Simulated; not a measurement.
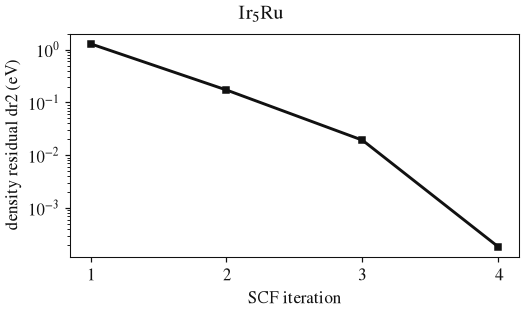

The plot shows the SCF iterations of a calculation: density residual dr2. The starting density is a sum of atomic densities corrected by a trained network.

Ir5Ru (6 atoms in the cell), run with an electronic-structure code.

```
crystal:
  lattice:
    - [2.7293350451, 0.0, 0.0]
    - [0.0, 2.7293350451, 0.0]
    - [0.0, 0.0, 11.5793840556]
  atoms:
    - { symbol: Ru, position: [0.0, 0.0, 0.5] }
    - { symbol: Ir, position: [0.0, 0.0, 0.8334143185] }
    - { symbol: Ir, position: [0.5, 0.5, 0.0] }
    - { symbol: Ir, position: [0.0, 0.0, 0.1665856815] }
    - { symbol: Ir, position: [0.5, 0.5, 0.3362787297] }
    - { symbol: Ir, position: [0.5, 0.5, 0.6637212703] }
basis:
  ecutwfc: 420
kpoints:
  mp_grid: { grid: [14, 14, 4] }
hamiltonian:
  xc: pbe
scf:
  occupations: { method: gaussian, width: 0.1 }
  algorithm: direct_min
output:
  forces: true
  eigenvalues: true
  stress: true
```

Command:
```bash
dft run input.yaml --threads 1 --pin off --max-ram 2560MiB --backend cpu --events-out ev --progress --plain --runs-dir out
```

Was self-consistency reached?

It was still iterating, at step 4, when the time limit ended it. The residual goes from 1.3 at the first step to 1.8 × 10⁻⁴ at the last.

The run behind this (6 atoms in its input) was stopped at its time limit after 4.7 min of wall time on one thread of Arm Neoverse N1, with a peak memory of 1.8 GiB. The host was shared, so the time is rough. The program was a development build.
